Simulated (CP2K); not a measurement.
# Core excitations of 2-methoxypyridine, part 2 of 2

Where do the core excitations of 2-methoxypyridine lie (C K edge), and which settings decide that?

CP2K 2026.2; core excitations of 2-methoxypyridine by linear-response TDDFT with core-valence separation.

So far. Step 2 (Geometry): The optimisation converged. Bond lengths (Å): C1–O2 1.445, O2–C3 1.365, C3–C4 1.409, C3–N8 1.333, C4–C5 1.387, C5–C6 1.404, C6–C7 1.391, C7–N8 1.350, C–H 1.088 to 1.098.

### 4. GW2X correction, C K edge

Level of this step: core excitations by linear-response TDDFT with core-valence separation, all-electron GAPW, PBEh(45%), GW2X correction of the core level (CP2K).

Changed: GW2X switched on. The orbitals of the earlier run with this functional and basis are copied in, so most of the SCF is skipped.

The input, run.inp:

```
&GLOBAL
  PROJECT mol
  RUN_TYPE ENERGY
  PRINT_LEVEL LOW
  PREFERRED_DIAG_LIBRARY SCALAPACK
&END GLOBAL
&FORCE_EVAL
  &DFT
    BASIS_SET_FILE_NAME EMSL_BASIS_SETS
    POTENTIAL_FILE_NAME POTENTIAL
    AUTO_BASIS RI_XAS MEDIUM
    CHARGE 0
    &MGRID
      CUTOFF 300
      REL_CUTOFF 50
      NGRIDS 5
    &END MGRID
    &QS
      METHOD GAPW
    &END QS
    &POISSON
      PERIODIC NONE
      PSOLVER WAVELET
    &END POISSON
    &SCF
      SCF_GUESS RESTART
      EPS_SCF 1.0E-07
      MAX_SCF 60
    &END SCF
    &XC
      &XC_FUNCTIONAL
        &HYB_GGA_XC_PBEH
          _BETA 0.45
        &END HYB_GGA_XC_PBEH
      &END XC_FUNCTIONAL
      &HF
        FRACTION 0.45
        &MEMORY
          MAX_MEMORY 4800
        &END MEMORY
      &END HF
    &END XC
    &XAS_TDP
      &DONOR_STATES
        DEFINE_EXCITED BY_INDEX
        ATOM_LIST 1 3 4 5 6 7
        STATE_TYPES 1s 1s 1s 1s 1s 1s
        N_SEARCH 8
        LOCALIZE
      &END DONOR_STATES
      TAMM_DANCOFF T
      N_EXCITED 30
      GRID C 150 200
      &KERNEL
        RI_REGION 3
        &XC_FUNCTIONAL
          &HYB_GGA_XC_PBEH
            _BETA 0.45
          &END HYB_GGA_XC_PBEH
        &END XC_FUNCTIONAL
        &EXACT_EXCHANGE
          FRACTION 0.45
        &END EXACT_EXCHANGE
      &END KERNEL
      &GW2X
      &END GW2X
    &END XAS_TDP
    &LOCALIZE
    &END LOCALIZE
  &END DFT
  &SUBSYS
    &CELL
      ABC 15 15 15
      PERIODIC NONE
    &END CELL
    &TOPOLOGY
      &CENTER_COORDINATES
      &END CENTER_COORDINATES
    &END TOPOLOGY
    &COORD
      C    -2.586620    0.432053   -0.624896
      O    -1.432530   -0.268276   -1.140432
      C    -0.288091   -0.168315   -0.403044
      C     0.854197   -0.814875   -0.916053
      C     2.027504   -0.731418   -0.180254
      C     2.035085   -0.017254    1.028512
      C     0.851496    0.589180    1.435422
      N    -0.302203    0.521121    0.738046
      H    -3.376400    0.251514   -1.360961
      H    -2.873803    0.040518    0.359611
      H    -2.381337    1.506915   -0.530959
      H     0.795160   -1.352620   -1.860257
      H     2.933883   -1.217149   -0.542458
      H     2.936189    0.066895    1.633163
      H     0.807468    1.161711    2.364558
    &END COORD
    &KIND C
      BASIS_SET aug-cc-pVDZ
      POTENTIAL ALL
    &END KIND
    &KIND O
      BASIS_SET aug-cc-pVDZ
      POTENTIAL ALL
    &END KIND
    &KIND N
      BASIS_SET aug-cc-pVDZ
      POTENTIAL ALL
    &END KIND
    &KIND H
      BASIS_SET aug-cc-pVDZ
      POTENTIAL ALL
    &END KIND
  &END SUBSYS
&END FORCE_EVAL
```

Command:

```
OMP_NUM_THREADS=2 cp2k.psmp -i run.inp -o run.out
```

Numbers of over 12 decimals in the logs are rounded to 6 here.

The program printed:

```text
 [... SCF ...]
 Total energy:                                              -362.470714
 [...]
  # Start of calculations for donor state of type 1s for atom   5 of kind C
    The following localized MO(s) have been associated with the donor state(s)
    based on the overlap with the components of a minimal STO basis:
                                             Spin   MO index     overlap(sum)
                                                1          6          0.98034
    The next best overlap for spin 1 is 0.00000 for MO with index    1
    Mulliken population analysis retricted to the associated MO(s) yields:
                                                  Spin  MO index     charge
                                                     1         6      0.979
    - GW2X correction for donor MO with spin  1 and MO index    6:
                             iteration                convergence (eV)
                                     1                       11.151621
                                     2                        2.075087
                                     3                        0.028089
                                     4                        0.000005
      Final GW2X shift for this donor MO (eV):   5.850329
    Calculations done:
    First singlet XAS excitation energy (eV):                287.096518
    Ionization potentials for XPS (GW2X):                    292.498139
  # Start of calculations for donor state of type 1s for atom   7 of kind C
    The following localized MO(s) have been associated with the donor state(s)
    based on the overlap with the components of a minimal STO basis:
                                             Spin   MO index     overlap(sum)
                                                1          5          0.98658
    The next best overlap for spin 1 is 0.00000 for MO with index    1
    Mulliken population analysis retricted to the associated MO(s) yields:
                                                  Spin  MO index     charge
                                                     1         5      0.986
    - GW2X correction for donor MO with spin  1 and MO index    5:
                             iteration                convergence (eV)
[...]
Final GW2X shift for this donor MO (eV):   5.720119
    Calculations done:
    First singlet XAS excitation energy (eV):                287.456008
    Ionization potentials for XPS (GW2X):                    292.808479
  # Computing the RI 3-center Exchange integrals for batch    2(/   3) of 2 atoms of kind: C
  # Start of calculations for donor state of type 1s for atom   4 of kind C
    The following localized MO(s) have been associated with the donor state(s)
    based on the overlap with the components of a minimal STO basis:
                                             Spin   MO index     overlap(sum)
[...]
The following localized MO(s) have been associated with the donor state(s)
    based on the overlap with the components of a minimal STO basis:
                                             Spin   MO index     overlap(sum)
[...]
The next best overlap for spin 1 is 0.00000 for MO with index    1
    Mulliken population analysis retricted to the associated MO(s) yields:
                                                  Spin  MO index     charge
[...]
- GW2X correction for donor MO with spin  1 and MO index    8:
                             iteration                convergence (eV)
[...]
Final GW2X shift for this donor MO (eV):   5.773413
    Calculations done:
    First singlet XAS excitation energy (eV):                287.488234
    Ionization potentials for XPS (GW2X):                    291.880478
  # Computing the RI 3-center Exchange integrals for batch    3(/   3) of 2 atoms of kind: C
  # Start of calculations for donor state of type 1s for atom   1 of kind C
    The following localized MO(s) have been associated with the donor state(s)
    based on the overlap with the components of a minimal STO basis:
                                             Spin   MO index     overlap(sum)
[...]
The next best overlap for spin 1 is 0.00000 for MO with index    1
    Mulliken population analysis retricted to the associated MO(s) yields:
                                                  Spin  MO index     charge
[...]
- GW2X correction for donor MO with spin  1 and MO index    4:
                             iteration                convergence (eV)
[...]
Final GW2X shift for this donor MO (eV):   6.604597
    Calculations done:
    First singlet XAS excitation energy (eV):                291.572407
    Ionization potentials for XPS (GW2X):                    293.716197
  # Start of calculations for donor state of type 1s for atom   3 of kind C
    The following localized MO(s) have been associated with the donor state(s)
    based on the overlap with the components of a minimal STO basis:
                                             Spin   MO index     overlap(sum)
                                                1          3          0.98826
    The next best overlap for spin 1 is 0.00000 for MO with index    1
    Mulliken population analysis retricted to the associated MO(s) yields:
                                                  Spin  MO index     charge
                                                     1         3      0.988
    - GW2X correction for donor MO with spin  1 and MO index    3:
                             iteration                convergence (eV)
[...]
3                        0.026584
                                     4                        0.000004
      Final GW2X shift for this donor MO (eV):   5.604313
    Calculations done:
    First singlet XAS excitation energy (eV):                289.081822
    Ionization potentials for XPS (GW2X):                    294.187854
  !===========================================================================!
  !     End of TDDFPT driven X-rays absorption spectroscopy calculations      !
  !===========================================================================!
 ENERGY| Total FORCE_EVAL ( QS ) energy [hartree]           -360.612031
```

Run time: 64 s. Hardware: 2 threads of Arm Neoverse V2, shared host; peak memory 3.8 GiB; 1.9 min of CPU time.

The closing ENERGY line (-360.612 Ha) differs from the SCF total energy (-362.471 Ha); it is printed after the GW2X step and isn't used here.

Against PBEh(45%) in aug-cc-pVDZ, the leading lines move by +6.60 eV (C1, to 291.57), +5.60 eV (C3, to 289.08), +5.74 eV (C4, to 287.11), +5.85 eV (C5, to 287.10), +5.78 eV (C6, to 287.49) and +5.72 eV (C7, to 287.46). The next line of C1 over the strength cut lies 0.70 eV higher, against 0.33.

```csv
atom,GW2X shift (eV),core ionisation energy (eV),leading line (eV),term value (eV)
C1,6.60,293.72,291.57,2.15
C3,5.60,294.19,289.08,5.11
C4,5.74,291.96,287.11,4.85
C5,5.85,292.50,287.10,5.40
C6,5.77,291.88,287.49,4.39
C7,5.72,292.81,287.46,5.35
```

### 5. Another basis, C K edge

Changed: basis from aug-cc-pVDZ to pc-2.

The input, run.inp:

```
&GLOBAL
  PROJECT mol
  RUN_TYPE ENERGY
  PRINT_LEVEL LOW
  PREFERRED_DIAG_LIBRARY SCALAPACK
&END GLOBAL
&FORCE_EVAL
  &DFT
    BASIS_SET_FILE_NAME EMSL_BASIS_SETS
    POTENTIAL_FILE_NAME POTENTIAL
    AUTO_BASIS RI_XAS MEDIUM
    CHARGE 0
    &MGRID
      CUTOFF 300
      REL_CUTOFF 50
      NGRIDS 5
    &END MGRID
    &QS
      METHOD GAPW
    &END QS
    &POISSON
      PERIODIC NONE
      PSOLVER WAVELET
    &END POISSON
    &SCF
      SCF_GUESS ATOMIC
      EPS_SCF 1.0E-07
      MAX_SCF 60
    &END SCF
    &XC
      &XC_FUNCTIONAL
        &HYB_GGA_XC_PBEH
          _BETA 0.45
        &END HYB_GGA_XC_PBEH
      &END XC_FUNCTIONAL
      &HF
        FRACTION 0.45
        &MEMORY
          MAX_MEMORY 4800
        &END MEMORY
      &END HF
    &END XC
    &XAS_TDP
      &DONOR_STATES
        DEFINE_EXCITED BY_INDEX
        ATOM_LIST 1 3 4 5 6 7
        STATE_TYPES 1s 1s 1s 1s 1s 1s
        N_SEARCH 8
        LOCALIZE
      &END DONOR_STATES
      TAMM_DANCOFF T
      N_EXCITED 30
      GRID C 150 200
      &KERNEL
        RI_REGION 3
        &XC_FUNCTIONAL
          &HYB_GGA_XC_PBEH
            _BETA 0.45
          &END HYB_GGA_XC_PBEH
        &END XC_FUNCTIONAL
        &EXACT_EXCHANGE
          FRACTION 0.45
        &END EXACT_EXCHANGE
      &END KERNEL
    &END XAS_TDP
    &LOCALIZE
    &END LOCALIZE
  &END DFT
  &SUBSYS
    &CELL
      ABC 15 15 15
      PERIODIC NONE
    &END CELL
    &TOPOLOGY
      &CENTER_COORDINATES
      &END CENTER_COORDINATES
    &END TOPOLOGY
    &COORD
      C    -2.586620    0.432053   -0.624896
      O    -1.432530   -0.268276   -1.140432
      C    -0.288091   -0.168315   -0.403044
      C     0.854197   -0.814875   -0.916053
      C     2.027504   -0.731418   -0.180254
      C     2.035085   -0.017254    1.028512
      C     0.851496    0.589180    1.435422
      N    -0.302203    0.521121    0.738046
      H    -3.376400    0.251514   -1.360961
      H    -2.873803    0.040518    0.359611
      H    -2.381337    1.506915   -0.530959
      H     0.795160   -1.352620   -1.860257
      H     2.933883   -1.217149   -0.542458
      H     2.936189    0.066895    1.633163
      H     0.807468    1.161711    2.364558
    &END COORD
    &KIND C
      BASIS_SET pc-2
      POTENTIAL ALL
    &END KIND
    &KIND O
      BASIS_SET pc-2
      POTENTIAL ALL
    &END KIND
    &KIND N
      BASIS_SET pc-2
      POTENTIAL ALL
    &END KIND
    &KIND H
      BASIS_SET pc-2
      POTENTIAL ALL
    &END KIND
  &END SUBSYS
&END FORCE_EVAL
```

The program printed:

```text
 [... SCF ...]
 Total energy:                                              -362.556515
 [...]
  # Start of calculations for donor state of type 1s for atom   5 of kind C
    The following localized MO(s) have been associated with the donor state(s)
    based on the overlap with the components of a minimal STO basis:
                                             Spin   MO index     overlap(sum)
                                                1          6          0.99870
[...]
Mulliken population analysis retricted to the associated MO(s) yields:
                                                  Spin  MO index     charge
                                                     1         3      0.999
    Calculations done:
    First singlet XAS excitation energy (eV):                283.224102
  !===========================================================================!
  !     End of TDDFPT driven X-rays absorption spectroscopy calculations      !
  !===========================================================================!
 ENERGY| Total FORCE_EVAL ( QS ) energy [hartree]           -362.556515
```

Run time: 3.5 min. Hardware: 2 threads; peak memory 6.2 GiB; 6.5 min of CPU time.

Against PBEh(45%) in aug-cc-pVDZ, the leading lines move by -0.18 eV (C1, to 284.79), -0.26 eV (C3, to 283.22), -0.27 eV (C4, to 281.10), -0.31 eV (C5, to 280.94), -0.28 eV (C6, to 281.43) and -0.29 eV (C7, to 281.45); the strength of C1's goes from 0.0403 to 0.0483. The next line of C1 over the strength cut lies 0.62 eV higher, against 0.33.

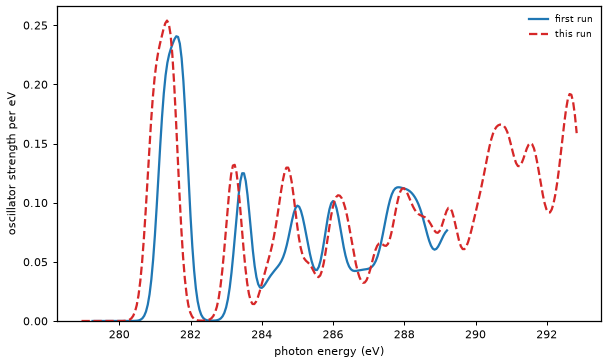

This run beside the first.

### 6. Another input, C K edge

In this try the input is made faulty on purpose, to show what that does.

The input, run.inp:

```
&GLOBAL
  PROJECT mol
  RUN_TYPE ENERGY
  PRINT_LEVEL LOW
  PREFERRED_DIAG_LIBRARY SCALAPACK
&END GLOBAL
&FORCE_EVAL
  &DFT
    BASIS_SET_FILE_NAME EMSL_BASIS_SETS
    POTENTIAL_FILE_NAME POTENTIAL
    AUTO_BASIS RI_XAS MEDIUM
    CHARGE 0
    &MGRID
      CUTOFF 300
      REL_CUTOFF 50
      NGRIDS 5
    &END MGRID
    &QS
      METHOD GAPW
    &END QS
    &POISSON
      PERIODIC NONE
      PSOLVER WAVELET
    &END POISSON
    &SCF
      SCF_GUESS ATOMIC
      EPS_SCF 1.0E-07
      MAX_SCF 60
    &END SCF
    &XC
      &XC_FUNCTIONAL
        &HYB_GGA_XC_PBEH
          _BETA 0.45
        &END HYB_GGA_XC_PBEH
      &END XC_FUNCTIONAL
      &HF
        FRACTION 0.45
        &MEMORY
          MAX_MEMORY 4800
        &END MEMORY
      &END HF
    &END XC
    &XAS_TDP
      &DONOR_STATES
        DEFINE_EXCITED BY_INDEX
        ATOM_LIST 1 3 4 5 6 7
        STATE_TYPES 1s 1s 1s 1s 1s 1s
        N_SEARCH 8
        LOCALIZE
      &END DONOR_STATES
      TAMM_DANCOFF T
      N_EXCITED 30
      GRID C 150 200
      &KERNEL
        RI_REGION 3
        &XC_FUNCTIONAL
          &HYB_GGA_XC_PBEH
            _BETA 0.45
          &END HYB_GGA_XC_PBEH
        &END XC_FUNCTIONAL
        &EXACT_EXCHANGE
          FRACTION 0.45
        &END EXACT_EXCHANGE
      &END KERNEL
    &END XAS_TDP
    &LOCALIZE
    &END LOCALIZE
  &END DFT
  &SUBSYS
    &CELL
      ABC 9 9 9
      PERIODIC NONE
    &END CELL
    &TOPOLOGY
      &CENTER_COORDINATES
      &END CENTER_COORDINATES
    &END TOPOLOGY
    &COORD
      C    -2.586620    0.432053   -0.624896
      O    -1.432530   -0.268276   -1.140432
      C    -0.288091   -0.168315   -0.403044
      C     0.854197   -0.814875   -0.916053
      C     2.027504   -0.731418   -0.180254
      C     2.035085   -0.017254    1.028512
      C     0.851496    0.589180    1.435422
      N    -0.302203    0.521121    0.738046
      H    -3.376400    0.251514   -1.360961
      H    -2.873803    0.040518    0.359611
      H    -2.381337    1.506915   -0.530959
      H     0.795160   -1.352620   -1.860257
      H     2.933883   -1.217149   -0.542458
      H     2.936189    0.066895    1.633163
      H     0.807468    1.161711    2.364558
    &END COORD
    &KIND C
      BASIS_SET aug-cc-pVDZ
      POTENTIAL ALL
    &END KIND
    &KIND O
      BASIS_SET aug-cc-pVDZ
      POTENTIAL ALL
    &END KIND
    &KIND N
      BASIS_SET aug-cc-pVDZ
      POTENTIAL ALL
    &END KIND
    &KIND H
      BASIS_SET aug-cc-pVDZ
      POTENTIAL ALL
    &END KIND
  &END SUBSYS
&END FORCE_EVAL
```

The program printed:

```text
 [... SCF ...]
 *** WARNING in pw/ps_wavelet_methods.F:234 :: Density non-zero on the ***
 *** edges of the unit cell: wrong results in WAVELET solver           ***
 *** WARNING in pw/ps_wavelet_methods.F:234 :: Density non-zero on the ***
 *** edges of the unit cell: wrong results in WAVELET solver           ***
 *** WARNING in pw/ps_wavelet_methods.F:234 :: Density non-zero on the ***
 *** edges of the unit cell: wrong results in WAVELET solver           ***
 *** WARNING in pw/ps_wavelet_methods.F:234 :: Density non-zero on the ***
[...]
Mulliken population analysis retricted to the associated MO(s) yields:
                                                  Spin  MO index     charge
                                                     1         3      0.988
    Calculations done:
    First singlet XAS excitation energy (eV):                283.475840
  !===========================================================================!
  !     End of TDDFPT driven X-rays absorption spectroscopy calculations      !
  !===========================================================================!
 ENERGY| Total FORCE_EVAL ( QS ) energy [hartree]           -362.470893
[key lines of the parts left out:]
Total energy:                                              -362.470893
```

Run time: 1.9 min. Hardware: 2 threads; peak memory 2.6 GiB.

The input has a fault: the box is far too small for the diffuse states. Against PBEh(45%) in aug-cc-pVDZ, the leading lines move by -0.02 eV (C1, to 284.95), 0.00 eV (C3, to 283.48), -0.01 eV (C4, to 281.36), 0.00 eV (C5, to 281.25), +0.01 eV (C6, to 281.72) and -0.01 eV (C7, to 281.73). The next line of C1 over the strength cut lies 0.67 eV higher, against 0.33.

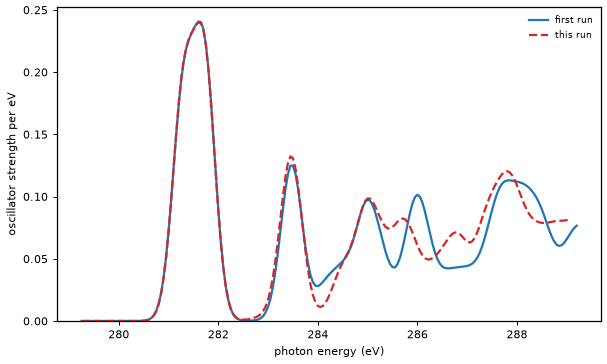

This run beside the first.

### 7. The C K edge level by level

```csv
level,exact exchange (%),C1 (eV),C3 (eV),C4 (eV),C5 (eV),C6 (eV),C7 (eV)
PBEh(45%),45,284.97,283.48,281.37,281.25,281.71,281.74
PBEh(45%) + GW2X,45,291.57,289.08,287.11,287.10,287.49,287.46
```

Leading lines.

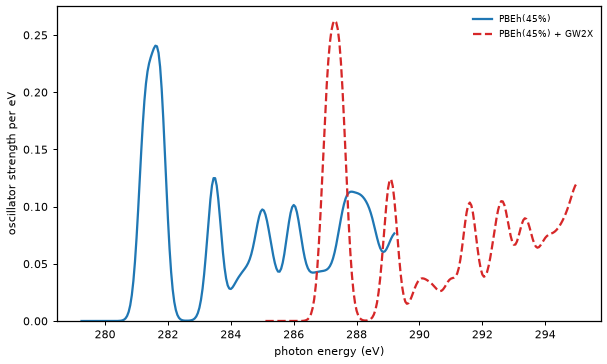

The spectrum at each level.

### 8. Outcome

```
C 1s ionisation energy, PBEh(45%) + GW2X  : C1 293.72, C3 294.19, C4 291.96, C5 292.50, C6 291.88 and C7 292.81 eV
C K edge, leading lines, PBEh(45%) + GW2X : C1 291.57 eV, C3 289.08 eV, C4 287.11 eV, C5 287.10 eV, C6 287.49 eV and C7 287.46 eV
```

In words: At PBEh(45%) + GW2X the leading lines run from C5 (bonded to 2 C and H) to C1 (bonded to O and 3 H) over 4.47 eV. Not shown: PBE at the C K edge, which gave a spurious low root or one that runs against the share of exact exchange. Lines are vertical, at one geometry, with no vibrational structure. GW2X ionisation energies and lines can be off by 1 to 2 eV either way, and a good line position may hide errors that cancel. These values hold no scalar relativity, about 0.1 eV for C 1s. Rydberg lines, and the discretised continuum above threshold, depend on the basis and the box.

[Banner, clock and machine lines of the logs are left out without a mark of their own.]

[Logs are printed without paths, hosts, clocks, repeated set-up lines and the standing remarks that a program may print on its own settings, such as how far it seeks lower states.]

[Hosts, paths, dates, database ids (printed as entryN), source tags and the programs' standing remarks are cut or masked in the printed files.]
